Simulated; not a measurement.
# Spin valve Rh(100) / 4 Fe(100) / 4 Rh(100) / 4 Fe(100) / Rh(100) and its spacer series, part 2 of 3

Aim: conductance with parallel and antiparallel films against the spacer's thickness, first Rh(100) / 4 Fe(100) / 4 Rh(100) / 4 Fe(100) / Rh(100).

unnamed code; plane-wave DFT, PBE, PAW files, collinear spin; ballistic transport by layer matching (Landauer), zero bias; PAW set soft_1.

So far, junction conductance per cell (G₀): step 2 (parallel, 4-layer spacer) 0.531. Also absolute magnetization (μB): step 2 22.4.

In doubt: warnings of the run leave room for a lower electronic state (step 7), so energies may not be the lowest and differences between runs may mislead.

## (3) Antiparallel, 4-layer spacer, alignment antiparallel

The second film's moments are reversed.

File input.yaml:

```yaml
crystal:
  lattice:
    - [2.6891977995, 0.0, 0.0]
    - [0.0, 2.6891977995, 0.0]
    - [0.0, 0.0, 35.8463775762]
  atoms:
    - { symbol: Rh, position: [0.0, 0.0, 0.0265236006] }
    - { symbol: Rh, position: [0.5, 0.5, 0.0795708017] }
    - { symbol: Rh, position: [0.0, 0.0, 0.1326180028] }
    - { symbol: Rh, position: [0.5, 0.5, 0.1856652039] }
    - { symbol: Fe, position: [0.0, 0.0, 0.2349034036], spin: 3.0 }
    - { symbol: Fe, position: [0.5, 0.5, 0.2803326019], spin: 3.0 }
    - { symbol: Fe, position: [0.0, 0.0, 0.3257618003], spin: 3.0 }
    - { symbol: Fe, position: [0.5, 0.5, 0.3711909986], spin: 3.0 }
    - { symbol: Rh, position: [0.0, 0.0, 0.4204291983] }
    - { symbol: Rh, position: [0.5, 0.5, 0.4734763994] }
    - { symbol: Rh, position: [0.0, 0.0, 0.5265236006] }
    - { symbol: Rh, position: [0.5, 0.5, 0.5795708017] }
    - { symbol: Fe, position: [0.0, 0.0, 0.6288090014], spin: -3.0 }
    - { symbol: Fe, position: [0.5, 0.5, 0.6742381997], spin: -3.0 }
    - { symbol: Fe, position: [0.0, 0.0, 0.7196673981], spin: -3.0 }
    - { symbol: Fe, position: [0.5, 0.5, 0.7650965964], spin: -3.0 }
    - { symbol: Rh, position: [0.0, 0.0, 0.8143347961] }
    - { symbol: Rh, position: [0.5, 0.5, 0.8673819972] }
    - { symbol: Rh, position: [0.0, 0.0, 0.9204291983] }
    - { symbol: Rh, position: [0.5, 0.5, 0.9734763994] }
magnetization:
  spin_polarized: true
kpoints:
  mp_grid: { grid: [15, 15, 1] }
hamiltonian:
  xc: pbe
  pseudopotentials: { kind: paw, paw: { folder: soft_1 } }
scf:
  occupations: { method: fermi_dirac, width: 0.05 }
output:
  transmission:
    leads: [[0, 1]]
    kmesh: [24, 24]
    e_range: [-0.27, 0.27]
    de: 0.036
  write_potential: true
  write_density: true
  volumetric_format: npy
  elf: true
```

Launch:

```
$ dft run input.yaml --threads 8 --pin off --max-ram 15360MiB --backend cpu --events-out ev --progress --plain --runs-dir out
```

Numbers of over 12 decimals in the logs are rounded to 6 here.

Output:

```text
[...]
Crystal: 20 atoms, lattice volume = 259.233 Å³
Basis set: ecut = 420 eV, 5107 PW (Γ)
Bands: 214, of which v1, the nominal top of the filled ones, is band 166 counted from 1 (165 counted from 0)
Symmetry: 8 space group operations
[...]
k-points: 36 of 225
[...]
Starting moments: Σ|m| = 24 μB on 8 of 20 sites
Starting magnetic order: antiferromagnet; an inversion exchanges its spin sublattices: spin-degenerate at every k-point
[...]
SCF iter   1: F=—  HF=-112682.284189 eV  |F-HF|=—  |Δ(HF+E_count)|=         —  Δρ=7.09e-2 (↑7.09e-2 ↓7.09e-2)  dr2=3.67e2  dr2_m=2.40e0  M=-0.000 μB ∫|m|=18.852 μB  β_m=0.30  ethr=3.10e-3  ⟨swp⟩=4.1  Hψ=46329  notcnv=0  defer=487
[...]
SCF iter  25: F=-112678.708612 eV  HF=-112678.708612 eV  |F-HF|=1.70e-8  |Δ(HF+E_count)|=  2.18e-10  Δρ=9.99e-7 (↑9.99e-7 ↓9.95e-7)  dr2=1.79e-8  dr2_m=1.23e-9  M=0.000 μB ∫|m|=22.394 μB  ethr=7.38e-12  ⟨swp⟩=7.8  Hψ=52801  notcnv=0
SCF 1 converged in 25 iterations: F = -112678.708612 eV  dr2 = 1.79e-8
[...]
transmission: 1135 of 11284 steps passed
transmission: 2267 of 11284 steps passed
[...]
transmission: 11284 of 11284 steps passed
SCF converged after 25 iterations
Magnetization: 0.0000 μB (166.0000 up, 166.0000 down)
Absolute magnetization: 22.4014 μB (∫|ρ↑−ρ↓|, with the PAW one-centre terms)
[...]
Per-site moments (μB) at R_I (Å): [(0.021052, 1.109294), (-0.012784, 1.109294), (-0.133092, 1.109294), (0.169584, 1.070209), (2.565019, 1.032719), (2.528818, 1.032719), (2.532347, 1.032719), (2.574136, 1.032719), (0.159227, 1.070209), (-0.089719, 1.109294), (0.089719, 1.109294), (-0.159227, 1.070209), (-2.574136, 1.032719), (-2.532347, 1.032719), (-2.528818, 1.032719), (-2.565019, 1.032719), (-0.169584, 1.070209), (0.133092, 1.109294), (0.012784, 1.109294), (-0.021052, 1.109294)]
Free energy (F): -112678.708612 eV
[...]
Internal energy: -112678.517334 eV  (E = F + TS)
E sigma→0 (E₀):  -112678.612973 eV
Entropy (-TS):   -0.191278 eV (-9.564 meV/atom)
Fermi energy:    20.738304 eV
[...]
--- Band table (eV; the first three rows and the last of 72) ---
  k-point 0 ↑: bands = [... 162 lower, 20.3970, 20.3970, 20.4036, 20.6096, 20.6096, 20.6489, 20.6532, 20.7971, ... 44 higher]
  k-point 1 ↑: bands = [... 162 lower, 20.3785, 20.4321, 20.4452, 20.5186, 20.5449, 20.6007, 20.6528, 20.7506, ... 44 higher]
  k-point 2 ↑: bands = [... 162 lower, 20.2263, 20.2859, 20.2995, 20.3813, 20.4939, 20.5649, 20.6030, 20.6833, ... 44 higher]
  k-point 35 ↓: bands = [... 162 lower, 21.6517, 21.6589, 21.6882, 21.6932, 21.7154, 21.7283, 21.8313, 21.8333, ... 44 higher]
--- Transmission ---
  basis      : 69 plane waves across, 62 finite elements along
  points     : 91, standing for a mesh of 24 x 24
[...]
filled         : 7.2 meV over the level at which it is neutral
    channels       : 2.166667e0 up, 2.152778e0 down
[...]
slowest decay  : 0.0152 /Å at (0.4167, 0.2917)
  junction   : crystal 0 to crystal 0, 0.70 to 34.64 Å
    transmission   : 3.417554e-1 up, 3.407263e-1 down
[...]
resistance     : 2.3292e-3 Ω µm² beyond half of each lead's own
```

Run time: 5 min. Hardware: 8 threads of Intel Xeon at 2.70GHz, shared host; peak memory 4.3 GiB; 33 min of CPU time.

This step gave:

```yaml
free_energy: -112678.7086 eV
energy_at_zero_smearing: -112678.6130 eV
absolute_magnetization: 22.40 μB
step_of_the_lead_s_potential: 12.5 meV
lead_conductance_per_cell: 2.167 G₀
conductance_of_the_junction: 3.62e14 S/m²
junction_conductance_per_cell: 0.3382 G₀
estimated_errors_of_the_junction_s_conductance: 0.6, 0.2, 10.4, 16, 0.7 % (energy step, band edges, k-mesh, leads' steps, distance from neutral)
area_resistance_that_the_stack_adds_contact_term_taken_off_spin_by_spin: 2.329 fΩ m²
```

Per spin. The transmission, zone mean by energy, zero at the Fermi level:

| energy (eV) | T up | T down |
| --- | --- | --- |
| -0.270 | 0.299 | 0.302 |
| -0.234 | 0.312 | 0.312 |
| -0.198 | 0.349 | 0.349 |
| -0.162 | 0.346 | 0.356 |
| -0.126 | 0.330 | 0.331 |
| -0.090 | 0.326 | 0.326 |
| -0.054 | 0.356 | 0.361 |
| -0.018 | 0.351 | 0.350 |
| 0.018 | 0.342 | 0.341 |
| 0.054 | 0.295 | 0.295 |
| 0.090 | 0.330 | 0.328 |
| 0.126 | 0.301 | 0.300 |
| 0.162 | 0.333 | 0.334 |
| 0.198 | 0.321 | 0.320 |
| 0.234 | 0.349 | 0.348 |
| 0.270 | 0.325 | 0.325 |

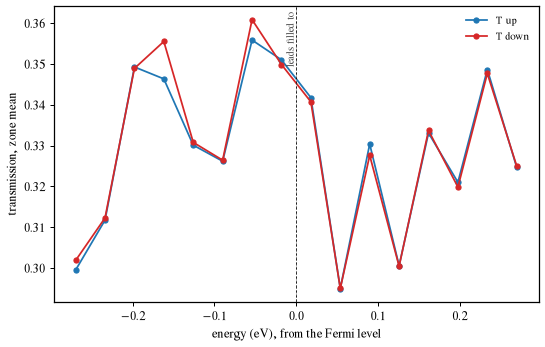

Transmission, zone mean against energy.

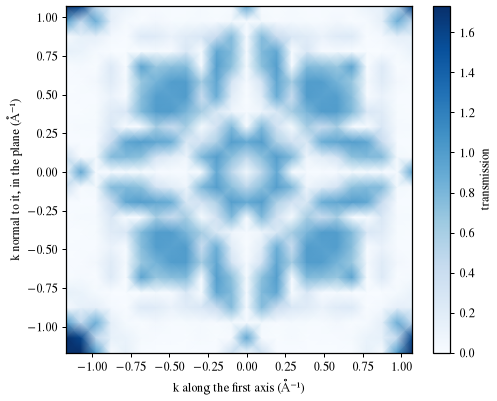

Transmission over k1 and k2. At -0.0180 eV from the Fermi level (the log's summary may quote the solved energy on the other side of it), spin up.

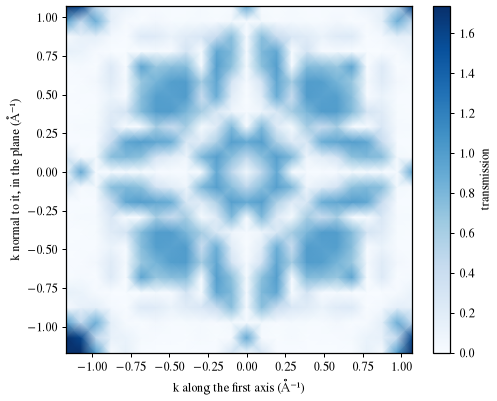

Transmission over k1 and k2. At -0.0180 eV from the Fermi level (the log's summary may quote the solved energy on the other side of it), spin down.

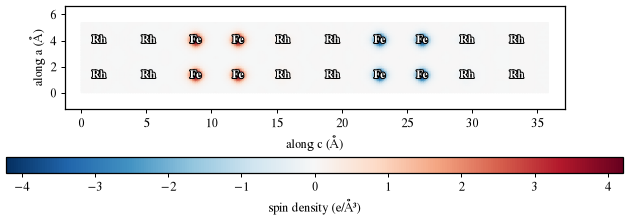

Spin density in the ca plane at fractional y = 0.000, with atoms of Rh and Fe within 0.2 Å of it. The map starts off the cell's origin, so that atoms lie inside it.

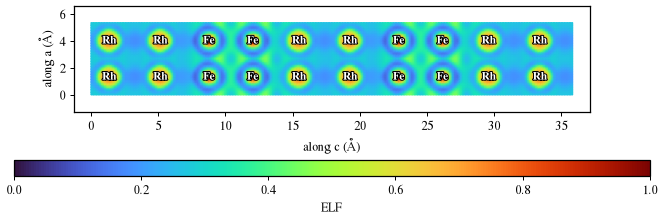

ELF in the ca plane at fractional y = 0.000, with atoms of Rh and Fe within 0.2 Å of it. It is the smooth field of the valence electrons, not physical close to the nuclei. The map starts off the cell's origin, so that atoms lie inside it.

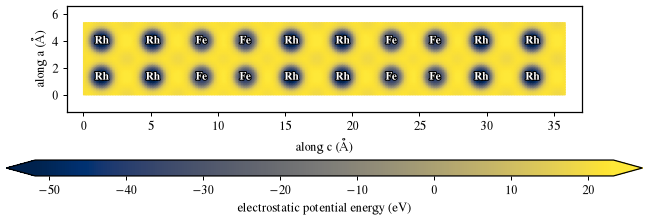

Electrostatic potential energy in the ca plane at fractional y = 0.000, with atoms of Rh and Fe within 0.2 Å of it. With pseudopotentials it is smooth inside the atoms' cores, unlike the true potential. The map starts off the cell's origin, so that atoms lie inside it.

The conductance of the junction is 3.6e14 S/m², 36 % under the 5.7e14 S/m² of the last finished run.

## (4) Magnetoresistance, 4-layer spacer

This step: plane-wave DFT, PBE, PAW files, collinear spin; ballistic transport by layer matching (Landauer), zero bias; (parallel - antiparallel) / antiparallel conductance; PAW set soft_1.

This step gave:

| Property | Result |
| --- | --- |
| parallel | 5.68e14 |
| antiparallel | 3.62e14 |
| magnetoresistance | 56.89 % |

Parallel films pass 0.568 and antiparallel ones 0.362×10¹⁵ S/m², a magnetoresistance of 57 %: one spin passes both films easily only when they are parallel.

## (5) Coupling energy, 4-layer spacer

This step: plane-wave DFT, PBE, PAW files, collinear spin; ballistic transport by layer matching (Landauer), zero bias; (E parallel - E antiparallel) / 2A, printed in mJ/m^2; PAW set soft_1.

This step gave:

```yaml
e_parallel_less_e_antiparallel: 0.02490 eV
coupling_of_the_two_films: 27.58 mJ/m²
```

The antiparallel state lies lower, by 25 meV per cell.

## (6) Parallel, 5-layer spacer, spacer layers 5

The spacer grows to 5 layers, parallel moments first.

This step: plane-wave DFT, PBE, PAW files, collinear spin; ballistic transport by layer matching (Landauer), zero bias; PAW set soft_1.

System of this step: Rh(100) / 4 Fe(100) / 5 Rh(100) / 4 Fe(100) / Rh(100). The cell holds 22 atoms: 14 Rh and 8 Fe. Cell: a = 2.689 Å, b = 2.689 Å, c = 39.649 Å, α = 90.0°, β = 90.0°, γ = 90.0°. It derives from Rh and Fe. Regions: lead, 9 atoms (9 Rh); films, 13 atoms (8 Fe and 5 Rh). The structure is stacked along c, and the current runs across the ab planes.

File input.yaml:

```yaml
crystal:
  lattice:
    - [2.6891977995, 0.0, 0.0]
    - [0.0, 2.6891977995, 0.0]
    - [0.0, 0.0, 39.6494775762]
  atoms:
    - { symbol: Rh, position: [0.0, 0.0, 0.0239795089] }
    - { symbol: Rh, position: [0.5, 0.5, 0.0719385267] }
    - { symbol: Rh, position: [0.0, 0.0, 0.1198975444] }
    - { symbol: Rh, position: [0.5, 0.5, 0.1678565622] }
    - { symbol: Fe, position: [0.0, 0.0, 0.2123719306], spin: 3.0 }
    - { symbol: Fe, position: [0.5, 0.5, 0.2534436494], spin: 3.0 }
    - { symbol: Fe, position: [0.0, 0.0, 0.2945153683], spin: 3.0 }
    - { symbol: Fe, position: [0.5, 0.5, 0.3355870872], spin: 3.0 }
    - { symbol: Rh, position: [0.0, 0.0, 0.3801024556] }
    - { symbol: Rh, position: [0.5, 0.5, 0.4280614733] }
    - { symbol: Rh, position: [0.0, 0.0, 0.4760204911] }
    - { symbol: Rh, position: [0.5, 0.5, 0.5239795089] }
    - { symbol: Rh, position: [0.0, 0.0, 0.5719385267] }
    - { symbol: Fe, position: [0.5, 0.5, 0.616453895], spin: 3.0 }
    - { symbol: Fe, position: [0.0, 0.0, 0.6575256139], spin: 3.0 }
    - { symbol: Fe, position: [0.5, 0.5, 0.6985973328], spin: 3.0 }
    - { symbol: Fe, position: [0.0, 0.0, 0.7396690517], spin: 3.0 }
    - { symbol: Rh, position: [0.5, 0.5, 0.78418442] }
    - { symbol: Rh, position: [0.0, 0.0, 0.8321434378] }
    - { symbol: Rh, position: [0.5, 0.5, 0.8801024556] }
    - { symbol: Rh, position: [0.0, 0.0, 0.9280614733] }
    - { symbol: Rh, position: [0.5, 0.5, 0.9760204911] }
magnetization:
  spin_polarized: true
kpoints:
  mp_grid: { grid: [15, 15, 1] }
hamiltonian:
  xc: pbe
  pseudopotentials: { kind: paw, paw: { folder: soft_1 } }
scf:
  occupations: { method: fermi_dirac, width: 0.05 }
output:
  transmission:
    leads: [[0, 1]]
    kmesh: [24, 24]
    e_range: [-0.27, 0.27]
    de: 0.036
  write_potential: true
  write_density: true
  volumetric_format: npy
```

Output:

```text
[...]
Crystal: 22 atoms, lattice volume = 286.736 Å³
Basis set: ecut = 420 eV, 5689 PW (Γ)
Bands: 234, of which v1, the nominal top of the filled ones, is band 183 counted from 1 (182 counted from 0)
Symmetry: 16 space group operations
[...]
k-points: 36 of 225
[...]
Starting moments: Σ|m| = 24 μB on 8 of 22 sites
[...]
points     : 91, standing for a mesh of 24 x 24
[...]
filled         : 10.2 meV over the level at which it is neutral
    channels       : 2.166667e0 up, 2.152778e0 down
[...]
slowest decay  : 0.0146 /Å at (0.4167, 0.2917)
  junction   : crystal 0 to crystal 0, -0.70 to 37.05 Å
    transmission   : 6.589338e-1 up, 3.255367e-1 down
[...]
resistance     : 1.3364e-3 Ω µm² beyond half of each lead's own
[key lines of the parts left out:]
SCF converged after 23 iterations
Magnetization: 20.2052 μB (193.1026 up, 172.8974 down)
Free energy (F): -125484.570221 eV
Fermi energy:    20.903511 eV
```

Elapsed: 4.1 min, on 8 threads; peak memory 4.8 GiB; 26 min of CPU time.

Numbers from this step:

* free energy: -125484.5702 eV
* energy at zero smearing: -125484.4636 eV
* Fermi energy: 20.90 eV
* magnetization: 20.21 μB
* absolute magnetization: 22.37 μB
* step of the lead's potential: 6.6 meV
* lead conductance per cell: 2.168 G₀
* conductance of the junction: 5.48e14 S/m²
* junction conductance per cell: 0.5118 G₀
* estimated errors of the junction's conductance: 0.7, 0.4, 9.1, 13.3, 0.3 % (energy step, band edges, k-mesh, leads' steps, distance from neutral)
* area resistance that the stack adds (contact term taken off, spin by spin): 1.336 fΩ m²

Per spin. Transmission, zone mean against energy, zero at the Fermi level:

| energy (eV) | T up | T down |
| --- | --- | --- |
| -0.270 | 0.741 | 0.338 |
| -0.234 | 0.757 | 0.349 |
| -0.198 | 0.703 | 0.346 |
| -0.162 | 0.675 | 0.317 |
| -0.126 | 0.656 | 0.313 |
| -0.090 | 0.654 | 0.324 |
| -0.054 | 0.699 | 0.386 |
| -0.018 | 0.668 | 0.362 |
| 0.018 | 0.659 | 0.326 |
| 0.054 | 0.633 | 0.390 |
| 0.090 | 0.744 | 0.315 |
| 0.126 | 0.703 | 0.361 |
| 0.162 | 0.750 | 0.354 |
| 0.198 | 0.768 | 0.430 |
| 0.234 | 0.710 | 0.407 |
| 0.270 | 0.679 | 0.352 |

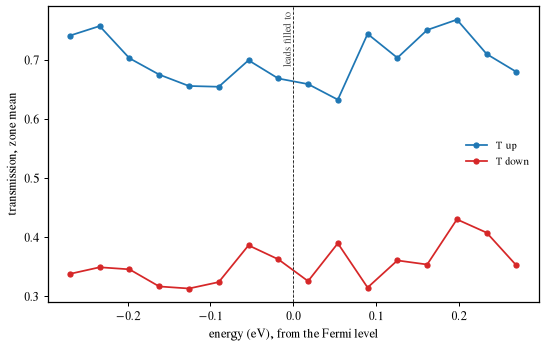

Transmission, zone mean, plotted against energy.

The conductance of the junction is 5.5e14 S/m², 51 % over the 3.6e14 S/m² of the last finished run.

## (7) Antiparallel, 5-layer spacer, spacer layers 5, alignment antiparallel

The second film's moments are reversed.

Edit input.yaml of step 6 so:

```diff
@@ -19,6 +19,6 @@
     - { symbol: Rh, position: [0.0, 0.0, 0.5719385267] }
-    - { symbol: Fe, position: [0.5, 0.5, 0.616453895], spin: 3.0 }
-    - { symbol: Fe, position: [0.0, 0.0, 0.6575256139], spin: 3.0 }
-    - { symbol: Fe, position: [0.5, 0.5, 0.6985973328], spin: 3.0 }
-    - { symbol: Fe, position: [0.0, 0.0, 0.7396690517], spin: 3.0 }
+    - { symbol: Fe, position: [0.5, 0.5, 0.616453895], spin: -3.0 }
+    - { symbol: Fe, position: [0.0, 0.0, 0.6575256139], spin: -3.0 }
+    - { symbol: Fe, position: [0.5, 0.5, 0.6985973328], spin: -3.0 }
+    - { symbol: Fe, position: [0.0, 0.0, 0.7396690517], spin: -3.0 }
     - { symbol: Rh, position: [0.5, 0.5, 0.78418442] }
```

Output:

```text
[...]
Crystal: 22 atoms, lattice volume = 286.736 Å³
Basis set: ecut = 420 eV, 5689 PW (Γ)
Bands: 234, of which v1, the nominal top of the filled ones, is band 183 counted from 1 (182 counted from 0)
Symmetry: 8 space group operations
[...]
k-points: 36 of 225
[...]
Starting moments: Σ|m| = 24 μB on 8 of 22 sites
[...]
points     : 91, standing for a mesh of 24 x 24
[...]
filled         : 5.8 meV over the level at which it is neutral
    channels       : 2.166667e0 up, 2.166667e0 down
[...]
slowest decay  : 0.0158 /Å at (0.4167, 0.2917)
  junction   : crystal 0 to crystal 0, -0.70 to 37.05 Å
    transmission   : 3.246807e-1 up, 3.245684e-1 down
[...]
resistance     : 2.4343e-3 Ω µm² beyond half of each lead's own
[key lines of the parts left out:]
SCF converged after 26 iterations
Magnetization: 0.0000 μB (183.0000 up, 183.0000 down)
Free energy (F): -125484.565226 eV
Fermi energy:    20.897565 eV
```

Run time: 5 min. Hardware: 8 threads; peak memory 5.1 GiB.

This step gave:

| Item | Value |
| --- | --- |
| free energy | -125484.5652 eV |
| energy at zero smearing | -125484.4559 eV |
| absolute magnetization | 22.47 μB |
| step of the lead's potential | 4 meV |
| lead conductance per cell | 2.166 G₀ |
| conductance of the junction | 3.49e14 S/m² |
| junction conductance per cell | 0.3258 G₀ |
| estimated errors of the junction's conductance | 1.9, 1.2, 10.3, 9, 0 % (energy step, band edges, k-mesh, leads' steps, distance from neutral) |
| area resistance that the stack adds (contact term taken off, spin by spin) | 2.434 fΩ m² |

Per spin. The transmission, zone mean by energy, zero at the Fermi level:

| energy (eV) | T up | T down |
| --- | --- | --- |
| -0.270 | 0.281 | 0.280 |
| -0.234 | 0.301 | 0.301 |
| -0.198 | 0.315 | 0.315 |
| -0.162 | 0.335 | 0.335 |
| -0.126 | 0.344 | 0.344 |
| -0.090 | 0.314 | 0.314 |
| -0.054 | 0.317 | 0.317 |
| -0.018 | 0.330 | 0.330 |
| 0.018 | 0.325 | 0.325 |
| 0.054 | 0.349 | 0.347 |
| 0.090 | 0.332 | 0.327 |
| 0.126 | 0.302 | 0.301 |
| 0.162 | 0.333 | 0.333 |
| 0.198 | 0.338 | 0.337 |
| 0.234 | 0.306 | 0.306 |
| 0.270 | 0.301 | 0.301 |

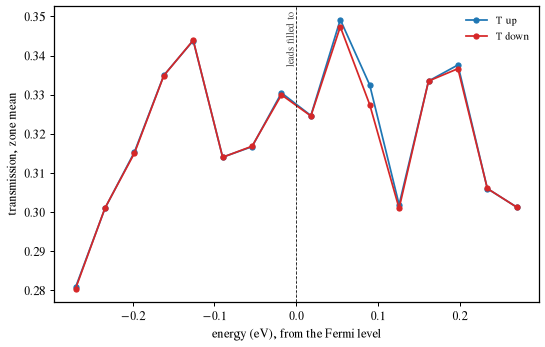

Transmission, zone mean against energy.

The conductance of the junction is 3.5e14 S/m², 36 % under the 5.5e14 S/m² of the last finished run.

## (8) Magnetoresistance, 5-layer spacer

This step: plane-wave DFT, PBE, PAW files, collinear spin; ballistic transport by layer matching (Landauer), zero bias; (parallel - antiparallel) / antiparallel conductance; PAW set soft_1.

Numbers from this step:

| Item | Value |
| --- | --- |
| parallel | 5.48e14 |
| antiparallel | 3.49e14 |
| magnetoresistance | 57.12 % |

Parallel films pass 0.548 and antiparallel ones 0.349×10¹⁵ S/m², a magnetoresistance of 57 %: one spin passes both films easily only when they are parallel.

## (9) Coupling energy, 5-layer spacer

This step: plane-wave DFT, PBE, PAW files, collinear spin; ballistic transport by layer matching (Landauer), zero bias; (E parallel - E antiparallel) / 2A, printed in mJ/m^2; PAW set soft_1.

This step gave:

| Property | Result |
| --- | --- |
| E parallel less E antiparallel | -0.007707 eV |
| coupling of the two films | -8.537 mJ/m² |

The parallel state lies lower, by 7.7 meV per cell.

[end of part 2 of 3]

[Logs are printed without paths, hosts, clocks, repeated set-up lines and the standing remarks that a program may print on its own settings, such as how far it seeks lower states.]

[Hosts, paths, dates, database ids (printed as entryN), source tags and the programs' standing remarks are cut or masked in the printed files.]
